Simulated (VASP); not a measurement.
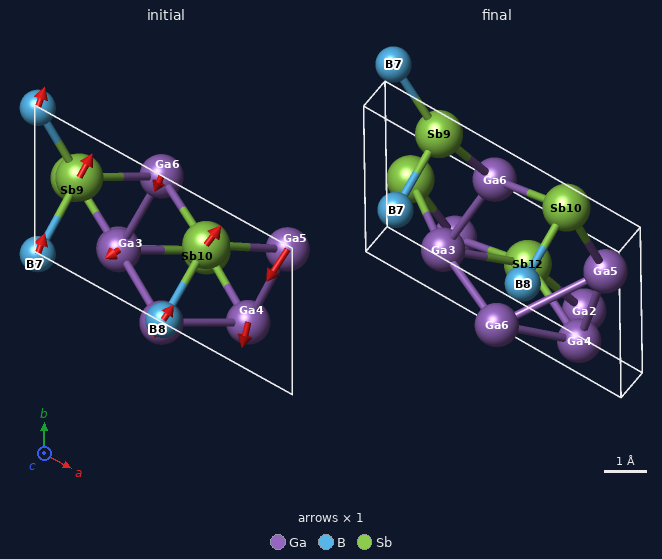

The structure of a crystal of Ga$_{3}$BSb$_{2}$ (a generated structure, set up in P1) before (left) and after (right) a relaxation, at one scale. The red arrows give the displacements (the part carried along by the change of the cell is left out), at their true length.

A ball-and-stick model of the cell of the calculation, seen along the c axis.

The run lets cell and atoms move.

Method: Kohn-Sham DFT of a periodic cell, PBE, VASP PAW PBE potentials, recommended (VASP 6.6.1).

Input
```
SYSTEM = Ga3BSb2
ALGO     = Fast           ! electronic algorithm
EDIFF    = 1E-5           ! SCF threshold, eV
EDIFFG   = -0.03          ! ionic threshold
ENCUT    = 520            ! plane-wave cutoff, eV
GGA      = PE             ! functional
IBRION   = 2              ! ionic algorithm
ISIF     = 3              ! what is computed and relaxed
ISMEAR   = 0              ! smearing method
ISYM     = 0            
KPAR     = 8            
LASPH    = .True.         ! aspherical terms in the spheres
LCHARG   = .False.        ! write CHGCAR
LREAL    = Auto         
LWAVE    = .False.        ! write WAVECAR
NELM     = 80             ! most SCF steps
NSW      = 110            ! ionic steps
PREC     = Normal         ! precision mode
SIGMA    = 0.15           ! smearing width, eV
```

Launched with:
```bash
cat potpaw_PBE.64/Ga_d/POTCAR potpaw_PBE.64/B/POTCAR potpaw_PBE.64/Sb/POTCAR > POTCAR
mpirun -np 8 vasp_std > vasp.out
```

Q: Describe what moved and what it gained.

A: The relaxation stopped without meeting its thresholds, so the last structure isn't shown to be converged. Over 109 geometry steps the energy falls by 27.3 meV per atom. Largest force component: 0.6 eV/Å at the start, 0.039 eV/Å at the end. Pressure: −1.76 GPa at the start and −0.01 GPa at the end. The atom that moves furthest relative to the cell is a Ga atom (0.95 Å roughly along [−1 −3 0]). By element the largest moves are Ga 0.95 Å, Sb 0.67 Å, B 0.55 Å. The volume changes by −3.1 %, with a 7.127 → 7.115 Å (−0.2 %), b 3.539 → 3.526 Å (−0.4 %), c 11.566 → 11.562 Å (0.0 %), α 89.1° → 83.3°, β 90.3° → 88.9°, γ 119.0° → 120.5°. Near-neighbour distances that change, for instance: Ga–Ga 3.528 → 2.944 Å, Ga–Sb 3.126 → 3.559 Å, Ga–Sb 3.056 → 3.223 Å, Ga–Sb 3.201 → 3.060 Å. Bond angles that change, for instance: Ga–Ga–Sb 169.2° → 128.6°, Ga–Ga–Sb 112.0° → 148.9°, Ga–Sb–B 129.5° → 96.5°. The space group stays P1 (No. 1).

Timing: the PBE cell relaxation behind this (12 atoms in its input) lasted 41 min of wall time on 8 MPI ranks of AMD EPYC 9R45 (Zen 5). The host was shared with other jobs, which can slow a run.
